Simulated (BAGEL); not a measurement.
**C5H4O2 (SMILES O=Cc1ccco1) at B3LYP/def2-SVP (density fitting with cc-pvqz-jkfit)**

What is the energy change on altering one bond length of C5H4O2 at B3LYP/def2-SVP (density fitting with cc-pvqz-jkfit)? 

The calculation is run with BAGEL 1.2.2.

1 further run of the same task is left out (set aside as unsound or not needed). Runs told in other sessions of the task aren't counted.

## Step 1: The molecule

The species is C5H4O2 (11 atoms), meant as a singlet with charge 0. SMILES: `O=Cc1ccco1`. The coordinates come from a PBE0-D4/def2-TZVP relaxation. This is one conformer, not always the lowest.

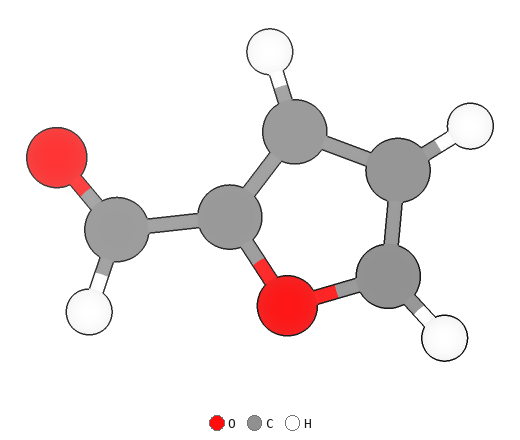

Viewed from a chosen angle; oxygen red, carbon grey, hydrogen white.

## Step 2: The energy at B3LYP/def2-SVP (density fitting with cc-pvqz-jkfit)

Contents of input.json:

```json
{ "bagel": [

{
  "title": "molecule",
  "basis": "svp",
  "df_basis": "cc-pvqz-jkfit",
  "angstrom": "true",
  "geometry": [
    { "atom": "O", "xyz": [    0.367230,   -1.650660,    2.356660 ] },
    { "atom": "C", "xyz": [    0.061690,   -1.675540,    1.189180 ] },
    { "atom": "C", "xyz": [    0.014960,   -0.500530,    0.341860 ] },
    { "atom": "C", "xyz": [    0.266770,    0.821670,    0.565710 ] },
    { "atom": "C", "xyz": [    0.045410,    1.481990,   -0.665060 ] },
    { "atom": "C", "xyz": [   -0.324590,    0.513440,   -1.546740 ] },
    { "atom": "O", "xyz": [   -0.348210,   -0.687980,   -0.956540 ] },
    { "atom": "H", "xyz": [   -0.209870,   -2.619450,    0.674360 ] },
    { "atom": "H", "xyz": [    0.572770,    1.246420,    1.508260 ] },
    { "atom": "H", "xyz": [    0.145060,    2.534390,   -0.876660 ] },
    { "atom": "H", "xyz": [   -0.591230,    0.536230,   -2.591030 ] }
  ]
},
{ "title": "ks", "xc_func": "b3lyp" },
{ "title": "print", "file": "orbitals.molden", "orbitals": "true" }

]}
```

Started as:

```console
$ BAGEL_NUM_THREADS=1 BAGEL input.json > input.out
```

The log of the run:

```text
* using 1 threads per process

  ===============================================================
  ===============================================================

  *** Geometry ***

  { "atom" : "O", "xyz" : [      0.693964,     -3.119295,      4.453442 ] },
  { "atom" : "C", "xyz" : [      0.116577,     -3.166312,      2.247225 ] },
  { "atom" : "C", "xyz" : [      0.028270,     -0.945865,      0.646022 ] },
  { "atom" : "C", "xyz" : [      0.504122,      1.552731,      1.069037 ] },
  { "atom" : "C", "xyz" : [      0.085812,      2.800555,     -1.256781 ] },
  { "atom" : "C", "xyz" : [     -0.613386,      0.970261,     -2.922915 ] },
  { "atom" : "O", "xyz" : [     -0.658022,     -1.300094,     -1.807599 ] },
  { "atom" : "H", "xyz" : [     -0.396597,     -4.950043,      1.274356 ] },
  { "atom" : "H", "xyz" : [      1.082378,      2.355392,      2.850198 ] },
  { "atom" : "H", "xyz" : [      0.274124,      4.789303,     -1.656647 ] },
  { "atom" : "H", "xyz" : [     -1.117263,      1.013328,     -4.896337 ] },

  Number of auxiliary basis functions:      946

  Since a DF basis is specified, we compute 2- and 3-index integrals:
    o Being stored without compression. Storage requirement is 0.105 GB

  Number of basis functions:      118
  Number of electrons      :       50

    * METHOD: MOLECULE                             1.61

  *** Kohn-Sham DFT ***

    * Removing 23956 points whose weight is below 1.00e-10
    * Grid points: 140010

  === Nuclear Repulsion ===
   272.1943841111

       - DIIS with orbital gradients will be used.

  === KS iteration (b3lyp / svp) ===
      0       -296.98404814          0.13148617           1.12
      1       -253.73964877          0.16041031           1.03
      2       -269.67417793          0.14326489           1.05
      3       -297.12139782          0.16122254           1.07
      4       -325.02603123          0.10602698           1.02
      5       -342.51027643          0.02440322           1.05
      6       -342.16354915          0.03205902           1.02
      7       -342.97567159          0.01156208           1.02
      8       -343.09051125          0.00279189           1.03
      9       -343.09564299          0.00155147           1.04
     10       -343.09771620          0.00048598           1.04
     11       -343.09792543          0.00011802           1.03
     12       -343.09793547          0.00005943           1.02
     13       -343.09793747          0.00003475           1.07
     14       -343.09793824          0.00001685           1.01
     15       -343.09793849          0.00000176           1.02
     16       -343.09793850          0.00000093           1.02
     17       -343.09793850          0.00000042           1.07
     18       -343.09793850          0.00000020           1.04
     19       -343.09793850          0.00000010           1.04
     20       -343.09793850          0.00000002           1.02
     21       -343.09793850          0.00000001           1.01
     22       -343.09793850          0.00000001           1.01
    * SCF iteration converged.

    * Permanent dipole moment:
           (    0.179918,    -0.744220,     1.118009) a.u.

    * METHOD: KS                                  25.39

    * METHOD: PRINT                                0.03

  ===============================================================
```

Run time: 27 s. Hardware: 1 thread of Intel Xeon Platinum 8259CL at 2.50GHz (Skylake/Cascade Lake), shared host; peak memory 0.78 GiB.

## Step 3: The distorted shape at the same level

Contents of input.json:

```json
{ "bagel": [

{
  "title": "molecule",
  "basis": "svp",
  "df_basis": "cc-pvqz-jkfit",
  "angstrom": "true",
  "geometry": [
    { "atom": "O", "xyz": [       0.352281,      -1.808531,       2.388402 ] },
    { "atom": "C", "xyz": [       0.046741,      -1.833411,       1.220922 ] },
    { "atom": "C", "xyz": [       0.000011,      -0.658401,       0.373602 ] },
    { "atom": "C", "xyz": [       0.251821,       0.663799,       0.597452 ] },
    { "atom": "C", "xyz": [       0.030461,       1.324119,      -0.633318 ] },
    { "atom": "C", "xyz": [      -0.339539,       0.355569,      -1.514998 ] },
    { "atom": "O", "xyz": [      -0.363159,      -0.845851,      -0.924798 ] },
    { "atom": "H", "xyz": [      -0.224819,      -2.777321,       0.706102 ] },
    { "atom": "H", "xyz": [       0.557821,       1.088549,       1.540002 ] },
    { "atom": "H", "xyz": [       0.145060,       2.534390,      -0.876660 ] },
    { "atom": "H", "xyz": [      -0.606179,       0.378359,      -2.559288 ] }
  ]
},

{
  "title": "ks",
  "xc_func": "b3lyp"
},

{
  "title": "print",
  "file": "orbitals.molden",
  "orbitals": "true"
}

]}
```

Started as:

```console
$ BAGEL_NUM_THREADS=1 BAGEL input.json > input.out
```

The log of the run:

```text
* using 1 threads per process

  ===============================================================
  ===============================================================

  *** Geometry ***

  { "atom" : "O", "xyz" : [      0.665715,     -3.417628,      4.513426 ] },
  { "atom" : "C", "xyz" : [      0.088328,     -3.464645,      2.307208 ] },
  { "atom" : "C", "xyz" : [      0.000021,     -1.244198,      0.706005 ] },
  { "atom" : "C", "xyz" : [      0.475873,      1.254398,      1.129021 ] },
  { "atom" : "C", "xyz" : [      0.057563,      2.502222,     -1.196798 ] },
  { "atom" : "C", "xyz" : [     -0.641636,      0.671928,     -2.862931 ] },
  { "atom" : "O", "xyz" : [     -0.686271,     -1.598427,     -1.747615 ] },
  { "atom" : "H", "xyz" : [     -0.424846,     -5.248376,      1.334339 ] },
  { "atom" : "H", "xyz" : [      1.054129,      2.057059,      2.910182 ] },
  { "atom" : "H", "xyz" : [      0.274124,      4.789303,     -1.656647 ] },
  { "atom" : "H", "xyz" : [     -1.145512,      0.714995,     -4.836353 ] },

  Number of auxiliary basis functions:      946

  Since a DF basis is specified, we compute 2- and 3-index integrals:
    o Being stored without compression. Storage requirement is 0.105 GB

  Number of basis functions:      118
  Number of electrons      :       50

    * METHOD: MOLECULE                             1.64

  *** Kohn-Sham DFT ***

    * Removing 23761 points whose weight is below 1.00e-10
    * Grid points: 140205

  === Nuclear Repulsion ===
   271.4729970896

       - DIIS with orbital gradients will be used.

  === KS iteration (b3lyp / svp) ===
      0       -297.08616050          0.13115560           1.12
      1       -254.00190224          0.16194181           1.04
      2       -270.04688404          0.14317397           1.07
      3       -296.22550192          0.15514086           1.02
      4       -317.32269599          0.12903248           1.02
      5       -342.27971738          0.02588641           1.05
      6       -341.78194220          0.03752070           1.02
      7       -342.93537094          0.01262752           1.02
      8       -343.07378384          0.00362625           1.03
      9       -343.08332459          0.00184654           1.04
     10       -343.08615538          0.00048418           1.04
     11       -343.08637981          0.00010461           1.06
     12       -343.08638854          0.00004800           1.01
     13       -343.08639010          0.00002777           1.04
     14       -343.08639064          0.00001199           1.04
     15       -343.08639076          0.00000136           1.02
     16       -343.08639076          0.00000066           1.01
     17       -343.08639076          0.00000032           1.02
     18       -343.08639076          0.00000013           1.02
     19       -343.08639076          0.00000006           1.02
     20       -343.08639076          0.00000002           1.04
     21       -343.08639076          0.00000001           1.03
    * SCF iteration converged.

    * Permanent dipole moment:
           (    0.179350,    -0.735202,     1.110695) a.u.

    * METHOD: KS                                  24.37

    * METHOD: PRINT                                0.03

  ===============================================================
```

Wall time 26 s (1 thread of Intel Xeon Platinum 8259CL at 2.50GHz (Skylake/Cascade Lake), shared host); peak memory 0.79 GiB.

## Step 4: What came out

At B3LYP/def2-SVP (density fitting with cc-pvqz-jkfit):

```
                                                          quantity          value
                                         first shape: total energy  -343.09794 Eh
                                        first shape: dipole moment         3.44 D
                                          first shape: HOMO energy       -6.99 eV
                                          first shape: LUMO energy       -1.82 eV
                                        first shape: HOMO–LUMO gap        5.16 eV
                                     distorted shape: total energy  -343.08639 Eh
                                    distorted shape: dipole moment         3.42 D
                                      distorted shape: HOMO energy       -7.00 eV
                                      distorted shape: LUMO energy       -1.84 eV
                                    distorted shape: HOMO–LUMO gap        5.16 eV
energy change with the C5–H10 bond stretched from 1.078 to 1.240 Å       0.314 eV
```

In words: With the C5–H10 bond stretched from 1.078 to 1.240 Å the energy rises by 0.31 eV (30.3 kJ/mol). The first shape isn't relaxed at this level, so the change isn't measured from a minimum.
